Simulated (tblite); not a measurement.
## Run report: C6H12B2OSi, geometry relaxation (part 1 of 3)

C6H12B2OSi, SMILES COC1=CBC=C(C)[SiH2]B1, computed with GFN2-xTB geometry optimisation, gas phase (tblite 0.8.0).

It belongs to a series of runs on one base structure; here: BH inserted into a C-C bond.

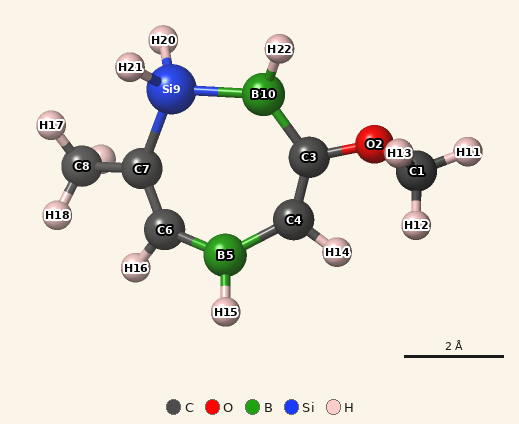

The input geometry (ball-and-stick view, seen at a tilt; atoms are numbered from 1 in the order of the input).

## Summary

```json
{"quantity": "outcome", "value": "converged"}
{"quantity": "total energy", "value": "−738.4164 eV"}
{"quantity": "hardware", "value": "1 CPU thread, shared host"}
{"quantity": "wall time", "value": "1.3 s"}
{"quantity": "peak memory", "value": "0.18 GiB"}
```

## The input
```
{"job": {"kind": "relax", "xc": "GFN2-xTB", "basis": "xTB"}, "charge": 0, "multiplicity": 1}
C      3.969500    -0.013300    -0.240000
O      2.758600    -0.506800    -0.748200
C      1.492400    -0.186600    -0.359900
C      1.258700    -0.262400     0.921400
B     -0.047300     0.010500     1.768400
C     -1.537000    -0.197400     1.329400
C     -2.106000    -0.028700     0.143000
C     -3.577000    -0.341700     0.168100
Si    -1.395900     0.504200    -1.472700
B      0.523100     0.231600    -1.531000
H      4.852200    -0.469500    -0.743100
H      4.071800    -0.047600     0.854500
H      4.034300     1.085300    -0.496200
H      2.143800    -0.592600     1.488000
H      0.157600     0.151100     2.922200
H     -2.240200    -0.531900     2.123700
H     -4.052700     0.319200    -0.565400
H     -3.919700    -0.146900     1.214100
H     -3.656200    -1.420800    -0.071200
H     -2.054300    -0.294100    -2.507700
H     -1.724100     1.929300    -1.758100
H      1.038200     0.828400    -2.440200
```

The first line tells a small driver script what to run in tblite; the rest is the geometry in Å.

Launch command:
```bash
OMP_NUM_THREADS=1 python <driver script> task.json out
```

## What the program printed
```
step      E/eV     max force
  0    -737.35311    3.639
  1    -737.64932    1.855
  2    -737.79097    0.962
  3    -737.89529    0.861
  4    -737.96736    0.720
  5    -738.01046    0.347
  6    -738.03164    0.312
  7    -738.05355    0.445
  8    -738.07229    0.439
  9    -738.08578    0.241
 10    -738.09374    0.176
 11    -738.09874    0.204
 12    -738.10294    0.193
 13    -738.10685    0.163
 14    -738.11069    0.168
 15    -738.11441    0.162
 16    -738.11773    0.144
 17    -738.12085    0.182
 18    -738.12428    0.192
 19    -738.12809    0.164
 20    -738.13181    0.160
 21    -738.13513    0.137
 22    -738.13806    0.147
 23    -738.14078    0.121
 24    -738.14340    0.121
 25    -738.14592    0.114
 26    -738.14847    0.166
 27    -738.15128    0.153
 28    -738.15443    0.120
 29    -738.15799    0.159
 30    -738.16230    0.213
 31    -738.16787    0.307
 32    -738.17485    0.313
 33    -738.18224    0.227
 34    -738.18919    0.174
 35    -738.19683    0.214
 36    -738.20600    0.286
 37    -738.21496    0.296
 38    -738.18810    0.983
 39    -738.22789    0.171
 40    -738.23289    0.158
 41    -738.24956    0.325
 42    -738.25598    0.196
 43    -738.26759    0.176
 44    -738.27396    0.138
 45    -738.28054    0.209
 46    -738.28747    0.226
 47    -738.29526    0.165
 48    -738.30054    0.265
 49    -738.30475    0.221
 50    -738.31098    0.225
 51    -738.32164    0.218
 52    -738.32878    0.164
 53    -738.33801    0.171
 54    -738.34409    0.166
 55    -738.34891    0.156
 56    -738.35310    0.182
 57    -738.35747    0.186
 58    -738.36242    0.144
 59    -738.36665    0.112
 60    -738.36959    0.119
 61    -738.37305    0.116
 62    -738.37580    0.088
 63    -738.37789    0.077
 64    -738.37921    0.063
 65    -738.38020    0.061
 66    -738.38124    0.061
 67    -738.38247    0.054
 68    -738.38359    0.061
 69    -738.38433    0.049
 70    -738.38485    0.052
 71    -738.38541    0.048
 72    -738.38607    0.059
 73    -738.38664    0.050
 74    -738.38701    0.042
 75    -738.38734    0.038
 76    -738.38786    0.060
 77    -738.38862    0.093
 78    -738.38942    0.089
 79    -738.39001    0.047
 80    -738.39045    0.050
 81    -738.39099    0.073
 82    -738.39174    0.083
 83    -738.39254    0.077
 84    -738.39317    0.058
 85    -738.39367    0.046
 86    -738.39418    0.053
 87    -738.39471    0.060
 88    -738.39517    0.045
 89    -738.39555    0.042
 90    -738.39593    0.049
 91    -738.39642    0.076
 92    -738.39699    0.073
 93    -738.39755    0.071
 94    -738.39807    0.059
 95    -738.39858    0.067
 96    -738.39914    0.079
 97    -738.39971    0.060
 98    -738.40021    0.041
 99    -738.40061    0.040
100    -738.40097    0.041
101    -738.40126    0.041
102    -738.40152    0.038
103    -738.40176    0.031
104    -738.40202    0.041
105    -738.40231    0.044
106    -738.40261    0.048
107    -738.40293    0.050
108    -738.40326    0.052
109    -738.40358    0.046
110    -738.40387    0.038
111    -738.40418    0.045
112    -738.40452    0.048
113    -738.40484    0.045
114    -738.40513    0.042
115    -738.40543    0.042
116    -738.40583    0.054
117    -738.40639    0.079
118    -738.40702    0.069
119    -738.40756    0.049
120    -738.40809    0.053
121    -738.40869    0.063
122    -738.40932    0.061
123    -738.40987    0.046
124    -738.41030    0.041
125    -738.41071    0.053
126    -738.41125    0.065
127    -738.41175    0.046
128    -738.41211    0.043
129    -738.41242    0.056
130    -738.41278    0.087
131    -738.41323    0.088
132    -738.41380    0.050
133    -738.41425    0.048
134    -738.41461    0.047
135    -738.41496    0.060
136    -738.41528    0.045
137    -738.41552    0.035
138    -738.41568    0.027
139    -738.41578    0.030
140    -738.41585    0.020
141    -738.41592    0.020
142    -738.41599    0.015
143    -738.41603    0.012
144    -738.41606    0.012
145    -738.41608    0.011
146    -738.41611    0.012
147    -738.41614    0.015
148    -738.41619    0.014
149    -738.41624    0.018
150    -738.41629    0.017
151    -738.41634    0.017
152    -738.41638    0.014
153    -738.41640    0.010
154    -738.41642    0.009
```

## Trajectory as extended XYZ (Å, eV, eV/Å), 22 of the 155 frames kept, from step=0 to step=154
```
22
Properties=species:S:1:pos:R:3:forces:R:3 step=0 energy=-737.35311
C     3.9695   -0.0133   -0.2400    0.1850   1.5860   0.0630
O     2.7586   -0.5068   -0.7482    1.5450  -0.9650  -1.9680
C     1.4924   -0.1866   -0.3599    0.0210   0.3630  -2.3250
C     1.2587   -0.2624    0.9214   -1.4600  -0.0580   3.3330
B    -0.0473    0.0105    1.7684    0.1590  -0.6180  -0.2370
C    -1.5370   -0.1974    1.3294    1.5200   0.0100   1.2030
C    -2.1060   -0.0287    0.1430   -1.2810  -0.2540   0.5560
C    -3.5770   -0.3417    0.1681    0.1090   0.1620   0.0870
Si   -1.3959    0.5042   -1.4727    0.9020   0.0720  -0.5110
B     0.5231    0.2316   -1.5310    0.8250   1.0400   0.0820
H     4.8522   -0.4695   -0.7431   -0.9730  -0.1670   0.3720
H     4.0718   -0.0476    0.8545    0.0170  -0.3690  -0.1560
H     4.0343    1.0853   -0.4962   -0.0360  -0.5820   0.1380
H     2.1438   -0.5926    1.4880   -0.4220   0.3460   0.1960
H     0.1576    0.1511    2.9222   -0.0980   0.1500  -0.0460
H    -2.2402   -0.5319    2.1237    0.7090   0.2660  -0.2320
H    -4.0527    0.3192   -0.5654   -0.4170  -0.5950   0.3150
H    -3.9197   -0.1469    1.2141   -0.3370  -0.2670  -1.1120
H    -3.6562   -1.4208   -0.0712   -0.4740   0.7220  -0.0240
H    -2.0543   -0.2941   -2.5077   -0.3620  -0.0570  -0.1870
H    -1.7241    1.9293   -1.7581   -0.1400  -0.1810   0.1200
H     1.0382    0.8284   -2.4402    0.0070  -0.6030   0.3350
22
Properties=species:S:1:pos:R:3:forces:R:3 step=7 energy=-738.05355
C     3.9525    0.0329   -0.2582    0.1830   0.0150   0.0040
O     2.8134   -0.5259   -0.8549    0.0700  -0.0400  -0.2370
C     1.5466   -0.1939   -0.3991   -0.1790   0.1500   0.3790
C     1.2628   -0.2722    0.9281    0.0430   0.0520  -0.0040
B    -0.0103   -0.0405    1.7725   -0.1300   0.1330  -0.0090
C    -1.4747   -0.2027    1.3484   -0.0780  -0.0100  -0.0630
C    -2.1177   -0.0311    0.1755   -0.1820  -0.1790   0.2890
C    -3.5861   -0.3264    0.1611   -0.2690  -0.0720  -0.0050
Si   -1.3352    0.4783   -1.4630    0.0630   0.0400   0.0390
B     0.6016    0.3552   -1.4898   -0.0120  -0.0490  -0.2520
H     4.7918   -0.4924   -0.7121    0.0820   0.0780  -0.0430
H     4.0253   -0.0980    0.8260   -0.1720  -0.0190   0.0100
H     4.0200    1.1087   -0.4911   -0.0050  -0.1620   0.0570
H     2.0999   -0.5501    1.5609    0.2040  -0.0390   0.0170
H     0.1523    0.1753    2.9317    0.0890  -0.0270  -0.2560
H    -2.1334   -0.4962    2.1715    0.0900   0.0710   0.0210
H    -4.1321    0.2692   -0.5660    0.0760   0.0540  -0.0320
H    -4.0288   -0.1720    1.1474   -0.0110  -0.0070  -0.0960
H    -3.7347   -1.3768   -0.1005    0.0130   0.0390  -0.0440
H    -2.0847   -0.2779   -2.4996    0.0670   0.0090   0.0850
H    -1.7523    1.8799   -1.7290   -0.0940  -0.0230   0.0800
H     1.1133    0.7761   -2.4608    0.1490  -0.0150   0.0580
22
Properties=species:S:1:pos:R:3:forces:R:3 step=15 energy=-738.11441
C     3.9570    0.0198   -0.2663    0.1270   0.0340   0.0260
O     2.8189   -0.4996   -0.8984    0.0450   0.0150  -0.0400
C     1.5657   -0.1658   -0.3982   -0.1210  -0.0830   0.0500
C     1.2903   -0.2515    0.9261   -0.0370  -0.0540  -0.0580
B    -0.0077   -0.0175    1.7374   -0.0220   0.0240   0.0720
C    -1.4878   -0.2020    1.3598    0.0350  -0.0250   0.0060
C    -2.1484   -0.0639    0.1951   -0.0110  -0.0380   0.0630
C    -3.6224   -0.3388    0.1503   -0.0510  -0.0060  -0.0030
Si   -1.3248    0.4751   -1.4242   -0.0170   0.0120  -0.0340
B     0.6159    0.3534   -1.4966   -0.0810   0.1020  -0.0970
H     4.8142   -0.4801   -0.7103    0.0490  -0.0780  -0.0250
H     3.9710   -0.1392    0.8139    0.0210  -0.0280   0.0300
H     4.0361    1.0954   -0.4698    0.0080   0.0330   0.0670
H     2.1274   -0.5460    1.5572    0.0130   0.0380   0.0330
H     0.1796    0.1990    2.8843    0.0180   0.0580  -0.0210
H    -2.1120   -0.4709    2.2167    0.0110   0.0340  -0.0380
H    -4.1239    0.2860   -0.5845    0.0260   0.0120  -0.0220
H    -4.0927   -0.1865    1.1219    0.0300  -0.0190  -0.0130
H    -3.7807   -1.3802   -0.1358    0.0060   0.0330  -0.0370
H    -2.0605   -0.2856   -2.4642    0.0380  -0.0200   0.0190
H    -1.8027    1.8643   -1.6674   -0.0100  -0.0470   0.0800
H     1.1771    0.7541   -2.4477   -0.0770   0.0040  -0.0580
22
Properties=species:S:1:pos:R:3:forces:R:3 step=22 energy=-738.13806
C     3.9800    0.0086   -0.2562    0.0160   0.0180   0.0510
O     2.8319   -0.4499   -0.9267    0.0130   0.0140   0.0290
C     1.5641   -0.1755   -0.4231   -0.0260   0.1070   0.0040
C     1.2794   -0.2655    0.9010    0.0530   0.0770  -0.0420
B    -0.0083   -0.0038    1.7282    0.0420  -0.0290  -0.0300
C    -1.4928   -0.2079    1.3750    0.0070  -0.0110   0.0370
C    -2.1554   -0.1001    0.2101    0.0460   0.0110   0.0050
C    -3.6320   -0.3460    0.1379   -0.0060  -0.0090   0.0020
Si   -1.3344    0.4677   -1.3946    0.0720   0.0070  -0.1280
B     0.6049    0.3627   -1.5109   -0.0390  -0.0090  -0.0590
H     4.8327   -0.4983   -0.7086   -0.0620   0.0040  -0.0220
H     3.9802   -0.1937    0.8169   -0.0120  -0.0730   0.0210
H     4.0838    1.0925   -0.4043    0.0290  -0.0390   0.0210
H     2.1287   -0.5144    1.5361   -0.0100  -0.0310   0.0390
H     0.2090    0.2749    2.8580   -0.0350   0.0300  -0.0640
H    -2.1169   -0.4428    2.2379   -0.0110  -0.0260   0.0690
H    -4.0920    0.3101   -0.5974   -0.0350   0.0200   0.0390
H    -4.1189   -0.2101    1.1024    0.0090  -0.0040   0.0070
H    -3.8112   -1.3712   -0.1873    0.0280  -0.0140  -0.0150
H    -2.0263   -0.3224   -2.4449   -0.0150   0.0560   0.0150
H    -1.8598    1.8515   -1.5682    0.0080  -0.0860  -0.0160
H     1.1431    0.7531   -2.4823   -0.0740  -0.0120   0.0380
22
Properties=species:S:1:pos:R:3:forces:R:3 step=29 energy=-738.15799
C     3.9995   -0.0103   -0.2244   -0.0590  -0.0410  -0.0460
O     2.8428   -0.3760   -0.9411   -0.0260   0.0830   0.0100
C     1.5721   -0.1202   -0.4403    0.0290   0.0340  -0.0420
C     1.2828   -0.2313    0.8800   -0.0150  -0.0580   0.0000
B    -0.0070    0.0119    1.7045    0.0530   0.0780  -0.0250
C    -1.4926   -0.2301    1.3928    0.0010   0.0340  -0.0370
C    -2.1495   -0.1297    0.2253   -0.0260  -0.0210  -0.0580
C    -3.6270   -0.3509    0.1312   -0.0500  -0.0190   0.0450
Si   -1.3388    0.4362   -1.3835    0.0440  -0.0090  -0.0670
B     0.5923    0.3703   -1.5361    0.0500   0.0200   0.0510
H     4.8215   -0.5247   -0.7232    0.0160   0.0380   0.0670
H     3.9819   -0.2959    0.8331    0.0080   0.0020  -0.1260
H     4.1474    1.0769   -0.3083    0.0270  -0.1140   0.1080
H     2.1193   -0.5008    1.5271   -0.0190   0.0490  -0.0450
H     0.2162    0.3657    2.8049   -0.0010   0.0350   0.1220
H    -2.1071   -0.4339    2.2712   -0.0150  -0.0590  -0.0100
H    -4.0828    0.3397   -0.5750    0.0310   0.0120   0.0030
H    -4.1216   -0.2446    1.0926   -0.0220  -0.0460   0.1110
H    -3.8086   -1.3591   -0.2397   -0.0110  -0.0290  -0.0090
H    -2.0306   -0.3273   -2.4474   -0.0560  -0.0170  -0.0080
H    -1.9037    1.8007   -1.5123    0.0050   0.0720  -0.0700
H     1.0829    0.7530   -2.5323    0.0360  -0.0440   0.0240
22
Properties=species:S:1:pos:R:3:forces:R:3 step=37 energy=-738.21496
C     4.0161   -0.0758   -0.1826    0.0080  -0.0920   0.0260
O     2.8591   -0.1416   -0.9814   -0.1670   0.0630   0.0770
C     1.5791    0.0325   -0.4604    0.1290  -0.1380  -0.0780
C     1.2828   -0.1494    0.8514    0.0180   0.0740   0.1240
B    -0.0025    0.1114    1.6835    0.1250  -0.0270  -0.2020
C    -1.4719   -0.2242    1.3831    0.0070  -0.1180  -0.0530
C    -2.1406   -0.1685    0.2196   -0.0930   0.0490  -0.0250
C    -3.6244   -0.3985    0.1672    0.0580   0.0550  -0.0520
Si   -1.3642    0.4038   -1.4238   -0.0610  -0.0950   0.2740
B     0.5701    0.4121   -1.5769    0.1080  -0.0860   0.1360
H     4.8219   -0.5572   -0.7377   -0.1030  -0.0280  -0.0890
H     3.9265   -0.5683    0.7851   -0.0640  -0.1440   0.0240
H     4.2923    0.9652   -0.0109    0.0000   0.2070   0.0510
H     2.1136   -0.4388    1.4989   -0.0440   0.1100  -0.0520
H     0.2025    0.5528    2.7572    0.0370   0.0010   0.0450
H    -2.0587   -0.4883    2.2657   -0.0400   0.0830  -0.0270
H    -4.0734    0.3743   -0.4500   -0.1150   0.0440  -0.0270
H    -4.1059   -0.3865    1.1450    0.1490  -0.0510   0.0170
H    -3.8366   -1.3509   -0.3133    0.0260  -0.0800  -0.0150
H    -2.1167   -0.3400   -2.4596    0.0450  -0.0760  -0.0090
H    -1.9313    1.7577   -1.5578   -0.0670   0.2300  -0.0430
H     1.0519    0.6977   -2.6032    0.0430   0.0190  -0.1050
```

Hardware: one thread of Arm Neoverse V2. The machine was shared with other jobs.
